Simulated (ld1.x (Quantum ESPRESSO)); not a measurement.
# An RRKJ potential for thallium, from input to tests, part 2 of 2

Do these settings give a usable potential? It is generated, then checked for transferability, scattering, ghosts and hardness.

ld1.x (Quantum ESPRESSO) 7.5; LDA (PW92), scalar-relativistic. Step numbers count through all parts.

## (3) Testing the new file in other configurations

File Tl.test.in:

```
 &input
   title='Tl', zed=81., rel=1, dft='PW', iswitch=2,
   config='[Xe] 4f14 5d10 6s2 6p1'
 /
 &test
   file_pseudo='Tl.UPF', nconf=10,
   configts(1)='5s2 5p6 5d10 6s2 6p1',
   configts(2)='5s2 5p6 5d10 6s2 6p0',
   configts(3)='5s2 5p6 5d10 6s1 6p0',
   configts(4)='5s2 5p6 5d10 6s0 6p0',
   configts(5)='5s1 5p6 5d10 6s2 6p1',
   configts(6)='5s2 5p6 5d9 6s2 6p1',
   configts(7)='5s2 5p6 5d9 6s2 6p2',
   configts(8)='5s2 5p6 5d10 6s1 6p2',
   configts(9)='5s2 5p6 5d10 6s2 6p1', lsdts(9)=1,
   configts(10)='5s2 5p6 5d10 6s1 6p0', lsdts(10)=1
 /
```

Command:

```
ld1.x < Tl.test.in > Tl.test.out
```

Tl.test.out, the pseudopotential blocks, each with the warnings that came before it:

```text
     Warning: n=2, l=0 expected 1 nodes, found 2
     Warning: n=2, l=1 expected 0 nodes, found 1
     ---------------------- Testing the pseudopotential ----------------------

     Tl
     scalar relativistic calculation

     atomic number is 81.00   valence charge is 21.00
     dft =PW   lsd =0 sic =0 latt =0  beta=0.20 tr2=1.0E-14
     mesh =1281 r(mesh) = 100.03807 xmin = -7.00 dx = 0.01250

     n l     nl             e AE (Ry)        e PS (Ry)    De AE-PS (Ry)
     1 0     5S   1( 2.00)       -9.65046       -9.65715        0.00669  !
     2 1     5P   1( 6.00)       -5.60507       -5.61110        0.00603  !
     3 2     5D   1(10.00)       -1.14831       -1.15276        0.00445
     2 0     6S   1( 2.00)       -0.72246       -0.96705        0.24458  !
     3 1     6P   1( 1.00)       -0.18932       -0.20091        0.01159  !

     eps = 7.0E-15  iter = 20

     Etot =  -40469.940093 Ry,  -20234.970047 Ha, -550621.585612 eV
     Etotps =  -354.016610 Ry,    -177.008305 Ha,   -4816.641357 eV

     Ekin =     107.505663 Ry,      53.752832 Ha,    1462.689064 eV
     Encl =    -736.724754 Ry,    -368.362377 Ha,  -10023.650922 eV
     Ehrt =     296.637028 Ry,     148.318514 Ha,    4035.952378 eV
     Ecxc =     -29.535247 Ry,     -14.767624 Ha,    -401.847508 eV
     Epseu=       8.100699 Ry,       4.050350 Ha,     110.215631 eV

     ---------------------- End of pseudopotential test ----------------------

     ---------------------- Testing the pseudopotential ----------------------

     Tl
     [...]
     n l     nl             e AE (Ry)        e PS (Ry)    De AE-PS (Ry)
     1 0     5S   1( 2.00)      -10.19268      -10.21986        0.02719  !
     2 1     5P   1( 6.00)       -6.14787       -6.17490        0.02703  !
     3 2     5D   1(10.00)       -1.68900       -1.71442        0.02542  !
     2 0     6S   1( 2.00)       -1.22645       -1.50431        0.27786  !
     3 1     6P   1( 0.00)       -0.62020       -0.64231        0.02211  !

     eps = 9.3E-15  iter = 25

     Etot =  -40469.542945 Ry,  -20234.771473 Ha, -550616.182140 eV
     Etotps =  -353.601916 Ry,    -176.800958 Ha,   -4810.999159 eV
     dEtot_ae =       0.397148 Ry
     dEtot_ps =       0.414694 Ry,   Delta E=      -0.017546 Ry

     [...]
     ---------------------- End of pseudopotential test ----------------------

     ---------------------- Testing the pseudopotential ----------------------

     Tl
     [...]
     n l     nl             e AE (Ry)        e PS (Ry)    De AE-PS (Ry)
     1 0     5S   1( 2.00)      -10.97575      -11.11340        0.13766  !
     2 1     5P   1( 6.00)       -6.93061       -7.05752        0.12691  !
     3 2     5D   1(10.00)       -2.45631       -2.56019        0.10389  !
     2 0     6S   1( 1.00)       -1.89772       -2.27071        0.37299  !
     3 1     6P   1( 0.00)       -1.19909       -1.26354        0.06444  !

     eps = 2.0E-15  iter = 14

     Etot =  -40467.985156 Ry,  -20233.992578 Ha, -550594.987343 eV
     Etotps =  -351.719220 Ry,    -175.859610 Ha,   -4785.383772 eV
     dEtot_ae =       1.954937 Ry
     dEtot_ps =       2.297390 Ry,   Delta E=      -0.342453 Ry

     [...]
     ---------------------- End of pseudopotential test ----------------------

     ---------------------- Testing the pseudopotential ----------------------

     Tl
     [...]
     n l     nl             e AE (Ry)        e PS (Ry)    De AE-PS (Ry)
     1 0     5S   1( 2.00)      -11.82046      -12.08724        0.26678  !
     2 1     5P   1( 6.00)       -7.77369       -8.01570        0.24201  !
     3 2     5D   1(10.00)       -3.27818       -3.47059        0.19241  !
     2 0     6S   1( 0.00)       -2.60633       -3.09155        0.48522  !
     3 1     6P   1( 0.00)       -1.81831       -1.93872        0.12041  !

     eps = 7.5E-15  iter = 20

     Etot =  -40465.736313 Ry,  -20232.868157 Ha, -550564.390277 eV
     Etotps =  -349.042384 Ry,    -174.521192 Ha,   -4748.963569 eV
     dEtot_ae =       4.203780 Ry
     dEtot_ps =       4.974226 Ry,   Delta E=      -0.770446 Ry

     [...]
     ---------------------- End of pseudopotential test ----------------------

     ---------------------- Testing the pseudopotential ----------------------

     Tl
     [...]
     n l     nl             e AE (Ry)        e PS (Ry)    De AE-PS (Ry)
     1 0     5S   1( 1.00)      -10.80717      -10.82758        0.02041  !
     2 1     5P   1( 6.00)       -6.70486       -6.71943        0.01457  !
     3 2     5D   1(10.00)       -2.11338       -2.11492        0.00154
     2 0     6S   1( 2.00)       -1.41776       -1.76623        0.34847  !
     3 1     6P   1( 1.00)       -0.74188       -0.77354        0.03166  !

     eps = 5.9E-15  iter = 24

     Etot =  -40459.733322 Ry,  -20229.866661 Ha, -550482.715416 eV
     Etotps =  -343.788004 Ry,    -171.894002 Ha,   -4677.474086 eV
     dEtot_ae =      10.206771 Ry
     dEtot_ps =      10.228606 Ry,   Delta E=      -0.021835 Ry

     [...]
     ---------------------- End of pseudopotential test ----------------------

     ---------------------- Testing the pseudopotential ----------------------

     Tl
     [...]
     n l     nl             e AE (Ry)        e PS (Ry)    De AE-PS (Ry)
     1 0     5S   1( 2.00)      -10.61098      -10.61503        0.00405
     2 1     5P   1( 6.00)       -6.54741       -6.55648        0.00908  !
     3 2     5D   1( 9.00)       -2.02339       -2.03791        0.01453  !
     2 0     6S   1( 2.00)       -1.40329       -1.71960        0.31631  !
     3 1     6P   1( 1.00)       -0.73712       -0.76860        0.03148  !

     eps = 4.4E-15  iter = 26

     Etot =  -40468.366885 Ry,  -20234.183442 Ha, -550600.181019 eV
     Etotps =  -352.432967 Ry,    -176.216483 Ha,   -4795.094792 eV
     dEtot_ae =       1.573209 Ry
     dEtot_ps =       1.583643 Ry,   Delta E=      -0.010435 Ry

     [...]
     ---------------------- End of pseudopotential test ----------------------

     ---------------------- Testing the pseudopotential ----------------------

     Tl
     [...]
     n l     nl             e AE (Ry)        e PS (Ry)    De AE-PS (Ry)
     1 0     5S   1( 2.00)      -10.04897      -10.03384       -0.01513  !
     2 1     5P   1( 6.00)       -5.98537       -5.97495       -0.01042  !
     3 2     5D   1( 9.00)       -1.46438       -1.45969       -0.00469
     2 0     6S   1( 2.00)       -0.87843       -1.16371        0.28528  !
     3 1     6P   1( 2.00)       -0.27086       -0.28901        0.01815  !

     eps = 7.9E-15  iter = 24

     Etot =  -40468.863814 Ry,  -20234.431907 Ha, -550606.942091 eV
     Etotps =  -352.954949 Ry,    -176.477475 Ha,   -4802.196728 eV
     dEtot_ae =       1.076279 Ry
     dEtot_ps =       1.061661 Ry,   Delta E=       0.014618 Ry

     [...]
     ---------------------- End of pseudopotential test ----------------------

     ---------------------- Testing the pseudopotential ----------------------

     Tl
     [...]
     n l     nl             e AE (Ry)        e PS (Ry)    De AE-PS (Ry)
     1 0     5S   1( 2.00)       -9.79276       -9.87564        0.08287  !
     2 1     5P   1( 6.00)       -5.74719       -5.82005        0.07286  !
     3 2     5D   1(10.00)       -1.28225       -1.33493        0.05268  !
     2 0     6S   1( 1.00)       -0.81474       -1.10615        0.29140  !
     3 1     6P   1( 2.00)       -0.24803       -0.27405        0.02601  !

     eps = 8.3E-15  iter = 21

     Etot =  -40469.389941 Ry,  -20234.694970 Ha, -550614.100407 eV
     Etotps =  -353.217140 Ry,    -176.608570 Ha,   -4805.764015 eV
     dEtot_ae =       0.550152 Ry
     dEtot_ps =       0.799470 Ry,   Delta E=      -0.249318 Ry

     [...]
     ---------------------- End of pseudopotential test ----------------------

     ---------------------- Testing the pseudopotential ----------------------

     Tl
     [...]
     n l     nl             e AE (Ry)        e PS (Ry)    De AE-PS (Ry)
     1 0     5S   1( 1.00)       -9.64770       -9.65478        0.00709  !
     2 1     5P   1( 3.00)       -5.60245       -5.60876        0.00632  !
     3 2     5D   1( 5.00)       -1.14833       -1.15305        0.00472
     2 0     6S   1( 1.00)       -0.73366       -0.97606        0.24240  !
     3 1     6P   1( 1.00)       -0.20374       -0.21658        0.01284  !
     1 0     5S   2( 1.00)       -9.64677       -9.65268        0.00591  !
     2 1     5P   2( 3.00)       -5.60128       -5.60668        0.00540  !
     3 2     5D   2( 5.00)       -1.14196       -1.14584        0.00388
     2 0     6S   2( 1.00)       -0.70443       -0.95098        0.24655  !
     3 1     6P   2( 0.00)       -0.16723       -0.17635        0.00912  !

     eps = 4.8E-15  iter = 22

     Etot =  -40469.949121 Ry,  -20234.974560 Ha, -550621.708443 eV
     Etotps =  -354.026520 Ry,    -177.013260 Ha,   -4816.776182 eV
     dEtot_ae =      -0.009028 Ry
     dEtot_ps =      -0.009909 Ry,   Delta E=       0.000882 Ry

     [...]
     ---------------------- End of pseudopotential test ----------------------

     ---------------------- Testing the pseudopotential ----------------------

     Tl
     [...]
     n l     nl             e AE (Ry)        e PS (Ry)    De AE-PS (Ry)
     1 0     5S   1( 1.00)      -10.97641      -11.12480        0.14839  !
     2 1     5P   1( 3.00)       -6.93273       -7.06643        0.13370  !
     3 2     5D   1( 5.00)       -2.46630       -2.57284        0.10654  !
     2 0     6S   1( 1.00)       -1.92405       -2.29755        0.37350  !
     3 1     6P   1( 0.00)       -1.22334       -1.28468        0.06134  !
     1 0     5S   2( 1.00)      -10.97209      -11.09818        0.12609  !
     2 1     5P   2( 3.00)       -6.92560       -7.04520        0.11960  !
     3 2     5D   2( 5.00)       -2.44306       -2.54416        0.10110  !
     2 0     6S   2( 0.00)       -1.86527       -2.23903        0.37376  !
     3 1     6P   2( 0.00)       -1.16799       -1.23768        0.06969  !

     eps = 4.4E-15  iter = 21

     Etot =  -40467.999724 Ry,  -20233.999862 Ha, -550595.185540 eV
     Etotps =  -351.733794 Ry,    -175.866897 Ha,   -4785.582064 eV
     dEtot_ae =       1.940370 Ry
     dEtot_ps =       2.282816 Ry,   Delta E=      -0.342446 Ry

     [...]
     ---------------------- End of pseudopotential test ----------------------
```

The tests as a table, with energies relative to 5s2 5p6 5d10 6s2 6p1. Spin-polarised rows fill open shells by Hund's rule and count from the unpolarised reference.

```csv
valence configuration,charge,ΔE all-electron (eV),error AE − PS (meV)
5s2 5p6 5d10 6s2 6p0,+1,5.403,-239
5s2 5p6 5d10 6s1 6p0,+2,26.598,-4659
5s2 5p6 5d10 6s0 6p0,+3,57.195,-10482
5s1 5p6 5d10 6s2 6p1,+1,138.870,-297
5s2 5p6 5d9 6s2 6p1,+1,21.405,-142
5s2 5p6 5d9 6s2 6p2,0,14.644,+199
5s2 5p6 5d10 6s1 6p2,0,7.485,-3392
5s2 5p6 5d10 6s2 6p1 (spin-polarised),0,-0.123,+12
5s2 5p6 5d10 6s1 6p0 (spin-polarised),+2,26.400,-4659
```

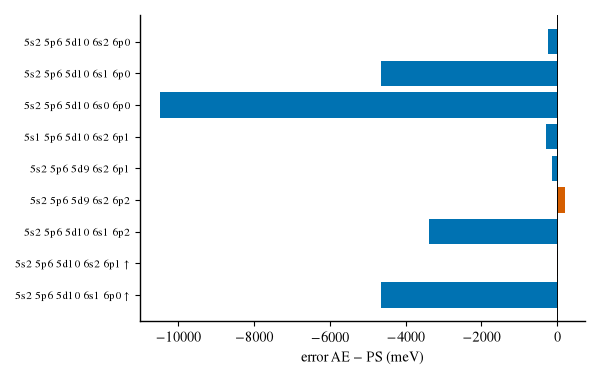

Error of the potential in each test configuration; ↑ marks spin-polarised tests.

## (4) Logarithmic derivatives

Taken from the files of the generation run. The phase is arctan(r·u′/u) with u = r·R, unwrapped, with energies in Ry. A pole is an energy at which the radial function vanishes at the test radius. The pseudo phase is shifted by a multiple of π to meet the all-electron one at the reference energy. Levels narrower than the energy grid can be missing from the poles. The last column is the largest difference on the grid between −1 and +1 Ry.

| channel | radius (bohr) | reference (Ry) | poles AE | poles PS | window around the reference with phases within 0.05 rad (Ry) | largest difference near zero (rad) |
| --- | --- | --- | --- | --- | --- | --- |
| s | 1.75 | -9.65 | -9.43 | -9.43, 3.95 | -9.8 to -3.3 | 1.074 |
| p | 1.75 | -5.61 | -5.01 | -5.03 | below 0.8 | 0.059 |
| d | 1.75 | -1.15 | 0.63 | 0.63 | the whole range | 0.004 |

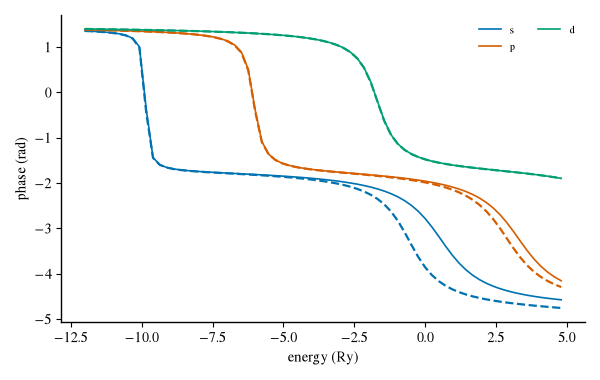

Phases by channel: all-electron solid, pseudo dashed.

## (5) Cutoff and ghost test in a Bessel basis

This step uses the generator's waves and projectors in a separate script. Basis: spherical Bessel functions vanishing at 20 bohr, q² up to the cutoff; potential fixed at the reference.

All-electron valence levels (Ry): 5p -5.6051, 6p -0.1893, 5d -1.1483, 5s -9.6505, 6s -0.7225. The lowest levels of each channel (Ry) by cutoff; the last column sums, over occupied levels, occupation times the distance from the level at 400 Ry. A positive value at high cutoff is not a bound level.

```csv
cutoff (Ry),p #1,p #2,d #1,s #1,s #2,f #1,Σ f·Δε (mRy)
8,-3.4575,-0.0765,-0.0987,-8.9843,-0.6191,0.1010,25579.9
21,-5.4790,-0.1838,-0.8993,-9.3603,-0.9338,0.1010,3956.2
40,-5.6073,-0.1986,-1.1387,-9.6162,-0.9475,0.1010,238.4
70,-5.6078,-0.2005,-1.1460,-9.6412,-0.9647,0.1010,75.3
100,-5.6079,-0.2007,-1.1504,-9.6526,-0.9654,0.1010,7.1
110,-5.6079,-0.2007,-1.1504,-9.6532,-0.9658,0.1010,4.5
160,-5.6079,-0.2008,-1.1506,-9.6536,-0.9664,0.1010,0.7
200,-5.6079,-0.2008,-1.1506,-9.6537,-0.9665,0.1010,0.3
400,-5.6079,-0.2008,-1.1506,-9.6537,-0.9665,0.1010,0.0
```

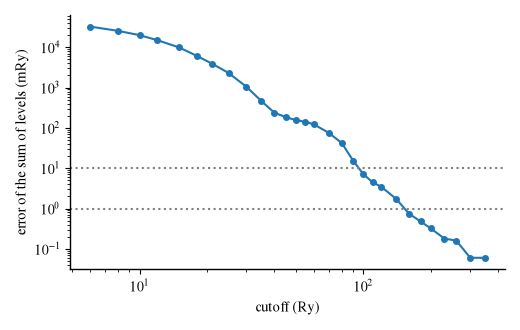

Occupation-weighted error of the valence levels against the cutoff; the dotted lines mark 10 and 1 mRy.

The sum stays within 10 mRy from 100 Ry and within 1 mRy from 160 Ry. The sum leaves out empty levels, which can need more. Ghost test: no level below the all-electron spectrum of its channel (p, d, s, f tested).

## (6) Outcome

What follows sums up all 2 parts.

```
                                                quantity                                 value
               cutoffs for 10 and 1 mRy, occupied levels                     100 Ry and 160 Ry
                                            bound ghosts                            none found
                       largest miss of a reference level                         3328 meV (6s)
         largest test error (AE − PS), unpolarised tests  -10482 meV, for 5s2 5p6 5d10 6s0 6p0
largest phase difference near zero energy, channels read                             1.074 rad
```

What this shows: Already in the reference configuration the 6s level is off by 3328 meV; it has no partial wave or projector of its own. By total energies transferability is poor: the largest error is 10482 meV on 57.2 eV, for 5s2 5p6 5d10 6s0 6p0. That test lies far up in energy; among those under 40 eV, nearer to bonding, the largest error is 4659 meV. The potential is hard: the looser tolerance needs 100 Ry. No bound ghost shows below the valence levels. Near zero energy the largest phase difference among the channels read is 1.07 rad, in the s channel. Note that the frozen 4f shell (-114 eV) lies hardly deeper, if at all, than the valence 5s shell (-131 eV).

Cost: the calculation behind this took 2.6 s of wall time on one thread of Arm Neoverse V1. The machine was shared with other jobs, which can slow a run.
